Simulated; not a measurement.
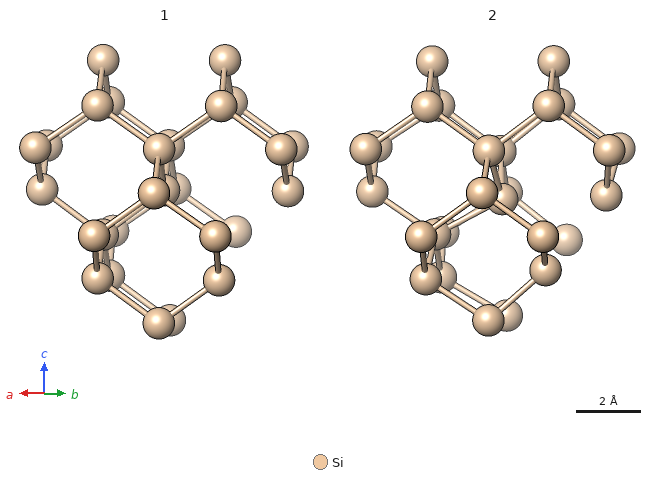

Two geometries of a defect cell of composition Si214 (cell charge −1), drawn at one scale. One is the start of a relaxation, the other its converged end. Style: ball-and-stick. Shown: the atoms within 5.0 Å of the atom that moves most (axes of the cell of the calculation (origin shifted)), from a free direction.

Computed with DFT, PBEsol, PAW, plane waves. Settings: plane-wave cutoff 420 eV; k-point mesh 1 × 1 × 1; mesh shifted by (0.25, 0.25, 0.25); collinear spin; atoms relaxed in a fixed cell; force threshold 0.03 eV/Å; at most 80 steps.

### Which one is relaxed?

Structure 2 is the relaxed one. The atom that moves furthest is a Si atom (0.44 Å along [−1 2 −2]). The lattice vectors keep their values. Among the contacts that change: Si–Si 3.849 → 3.064 Å, Si–Si 2.323 → 2.405 Å, Si–Si 2.304 → 2.373 Å, Si–Si 2.324 → 2.383 Å. Bond angles that change, for instance: Si–Si–Si 107.4° → 118.1°, Si–Si–Si 108.6° → 99.3°, Si–Si–Si 110.0° → 101.1°. After 5 geometry steps the energy has fallen by 2.615 eV per cell of the calculation. Largest force component: 1.1 eV/Å at the start, 0.011 eV/Å at the end. The program noted that the starting moments weren't kept.

Limits of the set-up: the cell is charged, on a uniform background, and energies carry no finite-size correction.

The PBEsol relaxation behind this (214 atoms in its input) took 35 s of wall time on one NVIDIA GB200 GPU, with 8 threads of Arm Neoverse V2. The command was `dft run in.yaml --threads 8 --pin off --max-ram 118750MiB --runs-dir r --events-out ev --progress --plain --backend cuda --devices 0, --max-vram 170GiB`. The host was shared, and the program was a development build.
